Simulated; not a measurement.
# Run report: WH₃OF₄, molecular dynamics (part 1 of 3)

- system: WH₃OF₄, multiplicity 2
- method: UKS PBE/def2-SVP

It belongs to a series of runs on one base structure; here: dynamics from the highest image of the converged band.

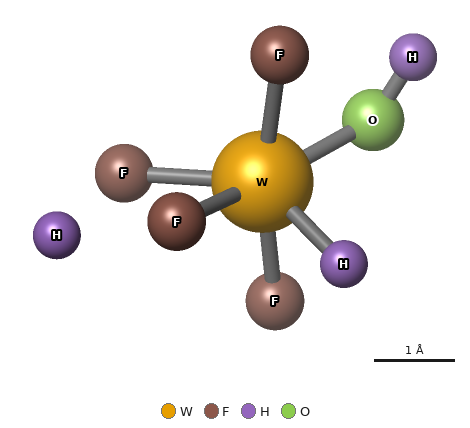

**Figure 1.** The starting structure (ball-and-stick view, seen at a tilt). Sticks mark near contacts. Bond lengths as drawn: F–W 1.88 to 1.95 Å, H–O 0.98 Å, H–W 1.71 Å and O–W 1.88 Å.

Input file
```yaml
crystal:
  periodic: [false, false, false]
  atoms:
    - { symbol: W, position_ang: [0.023052, -0.025055, -0.005025] }
    - { symbol: F, position_ang: [0.344399, 0.354507, 1.88402] }
    - { symbol: H, position_ang: [1.681223, -0.392872, 0.22379] }
    - { symbol: F, position_ang: [0.150245, 1.858086, -0.125798] }
    - { symbol: F, position_ang: [-1.70038, -0.376935, 0.697382] }
    - { symbol: F, position_ang: [0.058549, -1.887345, -0.256391] }
    - { symbol: O, position_ang: [0.142141, 0.128335, -1.873036] }
    - { symbol: H, position_ang: [0.368244, 0.960243, -2.333985] }
    - { symbol: H, position_ang: [-0.669674, 0.173436, 2.991943] }
magnetization:
  spin_polarized: true
  initial_magnetization: 1
basis:
  gaussian: { orbitals: def2-SVP }
hamiltonian:
  xc: pbe
md:
  timestep: 0.5
  n_steps: 200
  ensemble: nve
  temperature: 100.0
  initial_velocities: maxwell_boltzmann
  seed: 5402
```

Run on 4 threads of Arm Neoverse V1, 24 GiB of memory available, shared host.

Launched with:
```bash
dft run input.yaml --threads 4 --pin off --max-ram 5120MiB --backend cpu --events-out ev --progress --plain --runs-dir out
```

What the program printed
```
Engine: dft, aarch64-unknown-linux-gnu
Functional definition: PBE
  parameter kappa = 0.804
  parameter beta = 0.06672455060314922
  exchange = pbe_x(kappa = kappa, mu = beta*pi^2/3)
  correlation = pbe_c(beta = beta)
1216 factors; their error is unknown
mean field evaluation 1: about -14758.3458 eV, gradient 5.9e1 eV
mean field evaluation 2: about -14543.6938 eV, gradient 2.1e2 eV
mean field evaluation 4: about -14768.8254 eV, gradient 2.3e1 eV
mean field evaluation 8: about -14770.7095 eV, gradient 9.3e-1 eV
mean field evaluation 16: about -14770.6482 eV, gradient 6.2e-2 eV
mean field evaluation 32: about -14770.6173 eV, gradient 1.5e0 eV
mean field -14770.64819798 eV, -542.8113093708 hartree, gradient 6.4e-5 eV, S^2 0.757451; 2 other end points of the search recorded, 0 dependent functions left out
the calculation of the forces begins
reference -14770.64826963 eV, -542.8113120039 hartree; 31, 30 occupied and 86, 87 virtual orbitals, 1216 factors
md step     0: t =     0.00 fs  T =   100.0 K  F+E_penalty+E_count = -14770.64819798 eV  E_kin = 0.090482 eV  conserved = -14770.55771598 eV  (78 SCF iters)
these checks for a lower state are left out or cut short: starts, cluster_reference, orbital_swaps, neighbouring_geometries, increment
1216 factors; their error is unknown
mean field -14770.64766024 eV, -542.8112896093 hartree, gradient 2.0e-5 eV, S^2 0.757494; 0 other end points of the search recorded, 0 dependent functions left out
the calculation of the forces begins
reference -14770.64773187 eV, -542.8112922414 hartree; 31, 30 occupied and 86, 87 virtual orbitals, 1216 factors
md step     1: t =     0.50 fs  T =    99.4 K  F+E_penalty+E_count = -14770.64766024 eV  E_kin = 0.089949 eV  conserved = -14770.55771127 eV  (41 SCF iters)
[... from here on the SCF iterations and repeated set-up lines of each step are left out, up to the last step ...]
md step     2: t =     1.00 fs  T =    97.9 K  F+E_penalty+E_count = -14770.64625000 eV  E_kin = 0.088555 eV  conserved = -14770.55769465 eV  (41 SCF iters)
md step     3: t =     1.50 fs  T =    95.7 K  F+E_penalty+E_count = -14770.64423447 eV  E_kin = 0.086562 eV  conserved = -14770.55767274 eV  (40 SCF iters)
md step     4: t =     2.00 fs  T =    93.2 K  F+E_penalty+E_count = -14770.64196172 eV  E_kin = 0.084308 eV  conserved = -14770.55765382 eV  (41 SCF iters)
md step     5: t =     2.50 fs  T =    90.7 K  F+E_penalty+E_count = -14770.63973144 eV  E_kin = 0.082087 eV  conserved = -14770.55764408 eV  (41 SCF iters)
md step     6: t =     3.00 fs  T =    88.5 K  F+E_penalty+E_count = -14770.63769715 eV  E_kin = 0.080052 eV  conserved = -14770.55764548 eV  (41 SCF iters)
md step     7: t =     3.50 fs  T =    86.4 K  F+E_penalty+E_count = -14770.63583557 eV  E_kin = 0.078181 eV  conserved = -14770.55765498 eV  (41 SCF iters)
md step     8: t =     4.00 fs  T =    84.4 K  F+E_penalty+E_count = -14770.63399440 eV  E_kin = 0.076329 eV  conserved = -14770.55766574 eV  (40 SCF iters)
md step     9: t =     4.50 fs  T =    82.2 K  F+E_penalty+E_count = -14770.63200093 eV  E_kin = 0.074331 eV  conserved = -14770.55766962 eV  (40 SCF iters)
md step    10: t =     5.00 fs  T =    79.7 K  F+E_penalty+E_count = -14770.62978977 eV  E_kin = 0.072129 eV  conserved = -14770.55766087 eV  (40 SCF iters)
md step    11: t =     5.50 fs  T =    77.2 K  F+E_penalty+E_count = -14770.62749348 eV  E_kin = 0.069855 eV  conserved = -14770.55763873 eV  (40 SCF iters)
md step    12: t =     6.00 fs  T =    75.0 K  F+E_penalty+E_count = -14770.62545075 eV  E_kin = 0.067842 eV  conserved = -14770.55760894 eV  (41 SCF iters)
md step    13: t =     6.50 fs  T =    73.5 K  F+E_penalty+E_count = -14770.62411894 eV  E_kin = 0.066538 eV  conserved = -14770.55758068 eV  (40 SCF iters)
md step    14: t =     7.00 fs  T =    73.4 K  F+E_penalty+E_count = -14770.62393336 eV  E_kin = 0.066372 eV  conserved = -14770.55756157 eV  (40 SCF iters)
md step    15: t =     7.50 fs  T =    74.8 K  F+E_penalty+E_count = -14770.62519152 eV  E_kin = 0.067639 eV  conserved = -14770.55755278 eV  (40 SCF iters)
md step    16: t =     8.00 fs  T =    77.9 K  F+E_penalty+E_count = -14770.62803499 eV  E_kin = 0.070487 eV  conserved = -14770.55754793 eV  (40 SCF iters)
md step    17: t =     8.50 fs  T =    82.9 K  F+E_penalty+E_count = -14770.63254794 eV  E_kin = 0.075012 eV  conserved = -14770.55753576 eV  (39 SCF iters)
md step    18: t =     9.00 fs  T =    90.0 K  F+E_penalty+E_count = -14770.63892716 eV  E_kin = 0.081421 eV  conserved = -14770.55750604 eV  (41 SCF iters)
md step    19: t =     9.50 fs  T =    99.7 K  F+E_penalty+E_count = -14770.64764111 eV  E_kin = 0.090188 eV  conserved = -14770.55745310 eV  (40 SCF iters)
md step    20: t =    10.00 fs  T =   112.9 K  F+E_penalty+E_count = -14770.65951668 eV  E_kin = 0.102139 eV  conserved = -14770.55737784 eV  (40 SCF iters)
md step    21: t =    10.50 fs  T =   130.9 K  F+E_penalty+E_count = -14770.67573385 eV  E_kin = 0.118449 eV  conserved = -14770.55728439 eV  (40 SCF iters)
md step    22: t =    11.00 fs  T =   155.4 K  F+E_penalty+E_count = -14770.69776200 eV  E_kin = 0.140584 eV  conserved = -14770.55717823 eV  (40 SCF iters)
md step    23: t =    11.50 fs  T =   188.1 K  F+E_penalty+E_count = -14770.72727969 eV  E_kin = 0.170215 eV  conserved = -14770.55706470 eV  (41 SCF iters)
md step    24: t =    12.00 fs  T =   231.1 K  F+E_penalty+E_count = -14770.76610176 eV  E_kin = 0.209149 eV  conserved = -14770.55695268 eV  (41 SCF iters)
md step    25: t =    12.50 fs  T =   286.5 K  F+E_penalty+E_count = -14770.81606167 eV  E_kin = 0.259191 eV  conserved = -14770.55687061 eV  (42 SCF iters)
md step    26: t =    13.00 fs  T =   355.6 K  F+E_penalty+E_count = -14770.87862356 eV  E_kin = 0.321717 eV  conserved = -14770.55690705 eV  (41 SCF iters)
md step    27: t =    13.50 fs  T =   438.0 K  F+E_penalty+E_count = -14770.95363514 eV  E_kin = 0.396325 eV  conserved = -14770.55731036 eV  (41 SCF iters)
md step    28: t =    14.00 fs  T =   527.5 K  F+E_penalty+E_count = -14771.03589787 eV  E_kin = 0.477262 eV  conserved = -14770.55863634 eV  (46 SCF iters)
md step    29: t =    14.50 fs  T =   604.0 K  F+E_penalty+E_count = -14771.10806357 eV  E_kin = 0.546539 eV  conserved = -14770.56152456 eV  (47 SCF iters)
md step    30: t =    15.00 fs  T =   629.1 K  F+E_penalty+E_count = -14771.13439941 eV  E_kin = 0.569213 eV  conserved = -14770.56518645 eV  (48 SCF iters)
md step    31: t =    15.50 fs  T =   562.0 K  F+E_penalty+E_count = -14771.07469948 eV  E_kin = 0.508480 eV  conserved = -14770.56621918 eV  (46 SCF iters)
md step    32: t =    16.00 fs  T =   411.2 K  F+E_penalty+E_count = -14770.93281145 eV  E_kin = 0.372058 eV  conserved = -14770.56075296 eV  (46 SCF iters)
md step    33: t =    16.50 fs  T =   278.9 K  F+E_penalty+E_count = -14770.80411793 eV  E_kin = 0.252385 eV  conserved = -14770.55173245 eV  (40 SCF iters)
md step    34: t =    17.00 fs  T =   299.6 K  F+E_penalty+E_count = -14770.82162755 eV  E_kin = 0.271040 eV  conserved = -14770.55058771 eV  (45 SCF iters)
md step    35: t =    17.50 fs  T =   488.6 K  F+E_penalty+E_count = -14771.00128411 eV  E_kin = 0.442136 eV  conserved = -14770.55914837 eV  (42 SCF iters)
md step    36: t =    18.00 fs  T =   721.0 K  F+E_penalty+E_count = -14771.21860645 eV  E_kin = 0.652404 eV  conserved = -14770.56620280 eV  (91 SCF iters)
md step    37: t =    18.50 fs  T =   874.2 K  F+E_penalty+E_count = -14771.35766349 eV  E_kin = 0.791028 eV  conserved = -14770.56663580 eV  (43 SCF iters)
md step    38: t =    19.00 fs  T =   917.7 K  F+E_penalty+E_count = -14771.39390853 eV  E_kin = 0.830347 eV  conserved = -14770.56356133 eV  (42 SCF iters)
md step    39: t =    19.50 fs  T =   883.9 K  F+E_penalty+E_count = -14771.36021347 eV  E_kin = 0.799791 eV  conserved = -14770.56042285 eV  (42 SCF iters)
md step    40: t =    20.00 fs  T =   816.2 K  F+E_penalty+E_count = -14771.29697537 eV  E_kin = 0.738492 eV  conserved = -14770.55848323 eV  (40 SCF iters)
md step    41: t =    20.50 fs  T =   744.0 K  F+E_penalty+E_count = -14771.23082035 eV  E_kin = 0.673222 eV  conserved = -14770.55759792 eV  (42 SCF iters)
md step    42: t =    21.00 fs  T =   682.1 K  F+E_penalty+E_count = -14771.17445021 eV  E_kin = 0.617182 eV  conserved = -14770.55726783 eV  (41 SCF iters)
md step    43: t =    21.50 fs  T =   636.2 K  F+E_penalty+E_count = -14771.13276023 eV  E_kin = 0.575616 eV  conserved = -14770.55714385 eV  (44 SCF iters)
md step    44: t =    22.00 fs  T =   608.5 K  F+E_penalty+E_count = -14771.10765544 eV  E_kin = 0.550603 eV  conserved = -14770.55705242 eV  (42 SCF iters)
md step    45: t =    22.50 fs  T =   600.9 K  F+E_penalty+E_count = -14771.10060333 eV  E_kin = 0.543691 eV  conserved = -14770.55691202 eV  (43 SCF iters)
md step    46: t =    23.00 fs  T =   615.8 K  F+E_penalty+E_count = -14771.11385189 eV  E_kin = 0.557162 eV  conserved = -14770.55669014 eV  (44 SCF iters)
md step    47: t =    23.50 fs  T =   657.1 K  F+E_penalty+E_count = -14771.15093293 eV  E_kin = 0.594540 eV  conserved = -14770.55639325 eV  (45 SCF iters)
md step    48: t =    24.00 fs  T =   729.9 K  F+E_penalty+E_count = -14771.21652486 eV  E_kin = 0.660411 eV  conserved = -14770.55611407 eV  (44 SCF iters)
md step    49: t =    24.50 fs  T =   838.7 K  F+E_penalty+E_count = -14771.31500823 eV  E_kin = 0.758854 eV  conserved = -14770.55615435 eV  (48 SCF iters)
md step    50: t =    25.00 fs  T =   982.5 K  F+E_penalty+E_count = -14771.44608874 eV  E_kin = 0.888956 eV  conserved = -14770.55713268 eV  (49 SCF iters)
md step    51: t =    25.50 fs  T =  1145.8 K  F+E_penalty+E_count = -14771.59639632 eV  E_kin = 1.036700 eV  conserved = -14770.55969665 eV  (46 SCF iters)
md step    52: t =    26.00 fs  T =  1289.5 K  F+E_penalty+E_count = -14771.73075965 eV  E_kin = 1.166735 eV  conserved = -14770.56402432 eV  (47 SCF iters)
md step    53: t =    26.50 fs  T =  1350.4 K  F+E_penalty+E_count = -14771.79100329 eV  E_kin = 1.221875 eV  conserved = -14770.56912842 eV  (45 SCF iters)
md step    54: t =    27.00 fs  T =  1265.2 K  F+E_penalty+E_count = -14771.71573147 eV  E_kin = 1.144801 eV  conserved = -14770.57093065 eV  (45 SCF iters)
md step    55: t =    27.50 fs  T =  1040.4 K  F+E_penalty+E_count = -14771.50438837 eV  E_kin = 0.941394 eV  conserved = -14770.56299416 eV  (45 SCF iters)
md step    56: t =    28.00 fs  T =   826.3 K  F+E_penalty+E_count = -14771.29664602 eV  E_kin = 0.747642 eV  conserved = -14770.54900418 eV  (43 SCF iters)
md step    57: t =    28.50 fs  T =   826.2 K  F+E_penalty+E_count = -14771.29583372 eV  E_kin = 0.747589 eV  conserved = -14770.54824425 eV  (45 SCF iters)
md step    58: t =    29.00 fs  T =  1050.6 K  F+E_penalty+E_count = -14771.51251475 eV  E_kin = 0.950608 eV  conserved = -14770.56190680 eV  (46 SCF iters)
md step    59: t =    29.50 fs  T =  1302.8 K  F+E_penalty+E_count = -14771.74949910 eV  E_kin = 1.178831 eV  conserved = -14770.57066782 eV  (45 SCF iters)
md step    60: t =    30.00 fs  T =  1422.3 K  F+E_penalty+E_count = -14771.85642334 eV  E_kin = 1.286901 eV  conserved = -14770.56952268 eV  (44 SCF iters)
md step    61: t =    30.50 fs  T =  1391.6 K  F+E_penalty+E_count = -14771.82388573 eV  E_kin = 1.259153 eV  conserved = -14770.56473290 eV  (41 SCF iters)
md step    62: t =    31.00 fs  T =  1269.0 K  F+E_penalty+E_count = -14771.70878417 eV  E_kin = 1.148203 eV  conserved = -14770.56058076 eV  (41 SCF iters)
md step    63: t =    31.50 fs  T =  1116.6 K  F+E_penalty+E_count = -14771.56833744 eV  E_kin = 1.010345 eV  conserved = -14770.55799242 eV  (44 SCF iters)
md step    64: t =    32.00 fs  T =   977.0 K  F+E_penalty+E_count = -14771.44066205 eV  E_kin = 0.884046 eV  conserved = -14770.55661590 eV  (43 SCF iters)
md step    65: t =    32.50 fs  T =   874.3 K  F+E_penalty+E_count = -14771.34699758 eV  E_kin = 0.791050 eV  conserved = -14770.55594801 eV  (46 SCF iters)
md step    66: t =    33.00 fs  T =   820.5 K  F+E_penalty+E_count = -14771.29806909 eV  E_kin = 0.742423 eV  conserved = -14770.55564592 eV  (45 SCF iters)
md step    67: t =    33.50 fs  T =   821.4 K  F+E_penalty+E_count = -14771.29882324 eV  E_kin = 0.743256 eV  conserved = -14770.55556725 eV  (46 SCF iters)
md step    68: t =    34.00 fs  T =   878.3 K  F+E_penalty+E_count = -14771.35046306 eV  E_kin = 0.794716 eV  conserved = -14770.55574730 eV  (45 SCF iters)
md step    69: t =    34.50 fs  T =   987.6 K  F+E_penalty+E_count = -14771.44995454 eV  E_kin = 0.893581 eV  conserved = -14770.55637331 eV  (45 SCF iters)
md step    70: t =    35.00 fs  T =  1137.8 K  F+E_penalty+E_count = -14771.58732533 eV  E_kin = 1.029540 eV  conserved = -14770.55778494 eV  (45 SCF iters)
md step    71: t =    35.50 fs  T =  1304.6 K  F+E_penalty+E_count = -14771.74091441 eV  E_kin = 1.180463 eV  conserved = -14770.56045165 eV  (46 SCF iters)
md step    72: t =    36.00 fs  T =  1444.2 K  F+E_penalty+E_count = -14771.87144481 eV  E_kin = 1.306750 eV  conserved = -14770.56469509 eV  (46 SCF iters)
md step    73: t =    36.50 fs  T =  1492.7 K  F+E_penalty+E_count = -14771.92022403 eV  E_kin = 1.350642 eV  conserved = -14770.56958161 eV  (47 SCF iters)
md step    74: t =    37.00 fs  T =  1390.2 K  F+E_penalty+E_count = -14771.82867597 eV  E_kin = 1.257846 eV  conserved = -14770.57083013 eV  (47 SCF iters)
md step    75: t =    37.50 fs  T =  1152.0 K  F+E_penalty+E_count = -14771.60444415 eV  E_kin = 1.042348 eV  conserved = -14770.56209573 eV  (46 SCF iters)
md step    76: t =    38.00 fs  T =   938.6 K  F+E_penalty+E_count = -14771.39748191 eV  E_kin = 0.849257 eV  conserved = -14770.54822492 eV  (45 SCF iters)
md step    77: t =    38.50 fs  T =   949.7 K  F+E_penalty+E_count = -14771.40797987 eV  E_kin = 0.859283 eV  conserved = -14770.54869712 eV  (100 SCF iters)
md step    78: t =    39.00 fs  T =  1179.2 K  F+E_penalty+E_count = -14771.62960842 eV  E_kin = 1.066988 eV  conserved = -14770.56262037 eV  (43 SCF iters)
md step    79: t =    39.50 fs  T =  1425.3 K  F+E_penalty+E_count = -14771.86033562 eV  E_kin = 1.289675 eV  conserved = -14770.57066038 eV  (45 SCF iters)
md step    80: t =    40.00 fs  T =  1536.2 K  F+E_penalty+E_count = -14771.95900656 eV  E_kin = 1.389939 eV  conserved = -14770.56906719 eV  (44 SCF iters)
md step    81: t =    40.50 fs  T =  1501.9 K  F+E_penalty+E_count = -14771.92319001 eV  E_kin = 1.358910 eV  conserved = -14770.56427978 eV  (44 SCF iters)
md step    82: t =    41.00 fs  T =  1381.6 K  F+E_penalty+E_count = -14771.81041213 eV  E_kin = 1.250119 eV  conserved = -14770.56029316 eV  (46 SCF iters)
md step    83: t =    41.50 fs  T =  1235.5 K  F+E_penalty+E_count = -14771.67575625 eV  E_kin = 1.117902 eV  conserved = -14770.55785449 eV  (45 SCF iters)
md step    84: t =    42.00 fs  T =  1103.7 K  F+E_penalty+E_count = -14771.55519029 eV  E_kin = 0.998622 eV  conserved = -14770.55656817 eV  (42 SCF iters)
md step    85: t =    42.50 fs  T =  1008.6 K  F+E_penalty+E_count = -14771.46857025 eV  E_kin = 0.912617 eV  conserved = -14770.55595372 eV  (46 SCF iters)
md step    86: t =    43.00 fs  T =   961.6 K  F+E_penalty+E_count = -14771.42574608 eV  E_kin = 0.870044 eV  conserved = -14770.55570199 eV  (46 SCF iters)
md step    87: t =    43.50 fs  T =   967.2 K  F+E_penalty+E_count = -14771.43085013 eV  E_kin = 0.875172 eV  conserved = -14770.55567842 eV  (46 SCF iters)
md step    88: t =    44.00 fs  T =  1026.0 K  F+E_penalty+E_count = -14771.48423514 eV  E_kin = 0.928345 eV  conserved = -14770.55589011 eV  (46 SCF iters)
md step    89: t =    44.50 fs  T =  1133.8 K  F+E_penalty+E_count = -14771.58237434 eV  E_kin = 1.025894 eV  conserved = -14770.55648018 eV  (46 SCF iters)
md step    90: t =    45.00 fs  T =  1279.9 K  F+E_penalty+E_count = -14771.71579755 eV  E_kin = 1.158043 eV  conserved = -14770.55775492 eV  (42 SCF iters)
md step    91: t =    45.50 fs  T =  1441.9 K  F+E_penalty+E_count = -14771.86482333 eV  E_kin = 1.304634 eV  conserved = -14770.56018949 eV  (46 SCF iters)
md step    92: t =    46.00 fs  T =  1579.6 K  F+E_penalty+E_count = -14771.99347714 eV  E_kin = 1.429273 eV  conserved = -14770.56420421 eV  (46 SCF iters)
md step    93: t =    46.50 fs  T =  1632.2 K  F+E_penalty+E_count = -14772.04603062 eV  E_kin = 1.476873 eV  conserved = -14770.56915745 eV  (44 SCF iters)
md step    94: t =    47.00 fs  T =  1537.3 K  F+E_penalty+E_count = -14771.96215402 eV  E_kin = 1.390958 eV  conserved = -14770.57119569 eV  (44 SCF iters)
md step    95: t =    47.50 fs  T =  1297.9 K  F+E_penalty+E_count = -14771.73799090 eV  E_kin = 1.174379 eV  conserved = -14770.56361168 eV  (40 SCF iters)
md step    96: t =    48.00 fs  T =  1061.8 K  F+E_penalty+E_count = -14771.50994851 eV  E_kin = 0.960708 eV  conserved = -14770.54924066 eV  (41 SCF iters)
md step    97: t =    48.50 fs  T =  1039.3 K  F+E_penalty+E_count = -14771.48811934 eV  E_kin = 0.940375 eV  conserved = -14770.54774405 eV  (41 SCF iters)
md step    98: t =    49.00 fs  T =  1250.8 K  F+E_penalty+E_count = -14771.69326020 eV  E_kin = 1.131723 eV  conserved = -14770.56153746 eV  (41 SCF iters)
md step    99: t =    49.50 fs  T =  1498.5 K  F+E_penalty+E_count = -14771.92659117 eV  E_kin = 1.355884 eV  conserved = -14770.57070738 eV  (43 SCF iters)
md step   100: t =    50.00 fs  T =  1615.1 K  F+E_penalty+E_count = -14772.03106559 eV  E_kin = 1.461420 eV  conserved = -14770.56964595 eV  (41 SCF iters)
md step   101: t =    50.50 fs  T =  1580.2 K  F+E_penalty+E_count = -14771.99460790 eV  E_kin = 1.429808 eV  conserved = -14770.56480029 eV  (41 SCF iters)
md step   102: t =    51.00 fs  T =  1451.6 K  F+E_penalty+E_count = -14771.87406077 eV  E_kin = 1.313442 eV  conserved = -14770.56061886 eV  (41 SCF iters)
md step   103: t =    51.50 fs  T =  1291.7 K  F+E_penalty+E_count = -14771.72676523 eV  E_kin = 1.168741 eV  conserved = -14770.55802382 eV  (41 SCF iters)
md step   104: t =    52.00 fs  T =  1143.0 K  F+E_penalty+E_count = -14771.59086137 eV  E_kin = 1.034228 eV  conserved = -14770.55663382 eV  (43 SCF iters)
md step   105: t =    52.50 fs  T =  1029.8 K  F+E_penalty+E_count = -14771.48777120 eV  E_kin = 0.931823 eV  conserved = -14770.55594864 eV  (41 SCF iters)
md step   106: t =    53.00 fs  T =   964.6 K  F+E_penalty+E_count = -14771.42846126 eV  E_kin = 0.872816 eV  conserved = -14770.55564513 eV  (44 SCF iters)
md step   107: t =    53.50 fs  T =   953.0 K  F+E_penalty+E_count = -14771.41790218 eV  E_kin = 0.862321 eV  conserved = -14770.55558095 eV  (42 SCF iters)
```

Run time: the PBE/def2-SVP dynamics run behind this (9 atoms in its input) took 10 min on 4 threads of Arm Neoverse V1. The machine was shared, and the program was a development build.
